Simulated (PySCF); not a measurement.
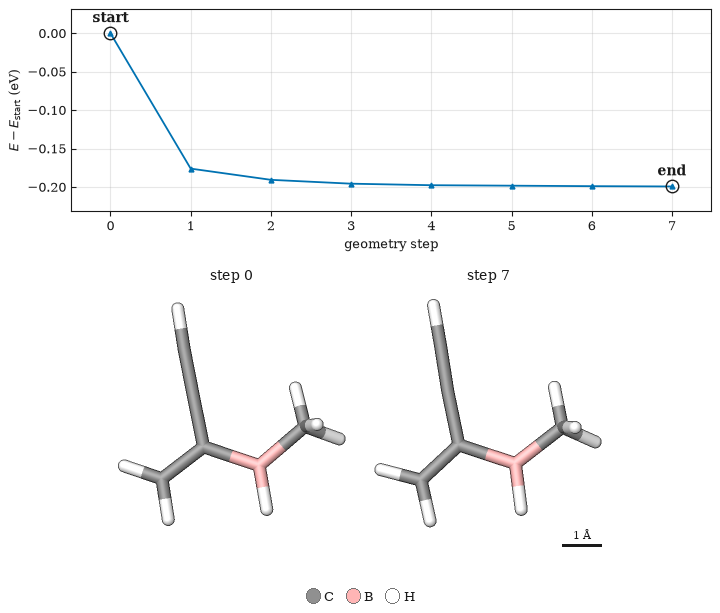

First and last geometry of a relaxation of C5H7B, with the history of the run. Style: stick. Shown at a tilt.

The start comes from GFN2-xTB. Its atoms were then displaced at random by about 0.01 Å.

All numbers below come from PBE0-D3(BJ)/def2-SVP geometry optimisation, gas phase (PySCF 2.14.0, density-fitted response routines). 

**What do the curves and the structures tell?**

It converged. An H atom moves most after the best rigid fit: 0.13 Å. By element the largest moves are H 0.13 Å, C 0.09 Å, B 0.06 Å. Near-neighbour distances that change, for instance: C–H 1.047 → 1.095 Å, B–H 1.168 → 1.215 Å, C–H 1.079 → 1.108 Å, C–C 1.191 → 1.215 Å. Among the angles between lasting bonds that change: C–C–C 115.8° → 120.9°, C–C–B 124.0° → 119.0°, C–B–C 121.0° → 124.0°. After 7 geometry steps the energy has fallen by 0.199 eV. Cost: 43 s on 1 thread of Arm Neoverse V1, on a shared host.
